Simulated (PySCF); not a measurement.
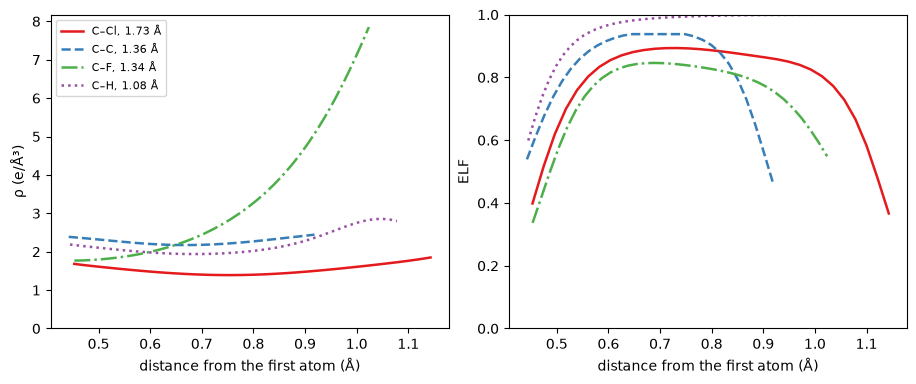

*C$_{6}$H$_{3}$ClF (SMILES Fc1ccc[c]c1Cl) (doublet). Electron density and ELF along straight lines between neighbouring atoms. The curves leave out the atomic cores.*

Geometry: GFN2-xTB.

These are results of PySCF 2.14.0, density-fitted response routines, UKS B3LYP, pcH-1 on C Cl F H, non-relativistic, mean-field spin-orbit, GIAO, not measurements.

Input file:

```
{"job": {"kind": "epr", "basis": "pcH-1"}, "charge": 0, "multiplicity": 2}
F      1.869144     1.724224     0.266826
C      0.944010     0.761597     0.126688
C     -0.391195     1.110164     0.032240
C     -1.355134     0.129610    -0.112135
C     -0.982670    -1.213645    -0.164263
C      0.343939    -1.498424    -0.066247
C      1.342842    -0.580601     0.078412
Cl     3.013304    -0.994564     0.200765
H     -0.657260     2.155012     0.074507
H     -2.397786     0.397587    -0.185616
H     -1.723769    -1.988290    -0.277139
```

Command:

```sh
OMP_NUM_THREADS=1 python probes_run.py task.json out
```

Compare the contacts.

C–Cl (1.73 Å): the density is about 1.4 e/Å³ at the midpoint; the ELF peaks at about 0.90 between the atoms: a covalent bond.
C–C (1.36 Å): ρ is about 2.2 e/Å³ halfway; the ELF peaks at about 0.95 between the atoms: a covalent bond.
C–F (1.34 Å): ρ is about 2.3 e/Å³ halfway; the ELF peaks at about 0.85 between the atoms, as expected for a shared but strongly polarised pair.
C–H (1.08 Å): the density is about 2.1 e/Å³ at the midpoint; the ELF climbs to about 1 towards the hydrogen, as it does in any bond to H; an ordinary covalent bond to hydrogen.

The PySCF run behind this (11 atoms in its input) took 1.9 min on one thread of Intel Xeon at 2.5 GHz, with a peak memory of 0.86 GiB. The host was shared, so the time is rough.
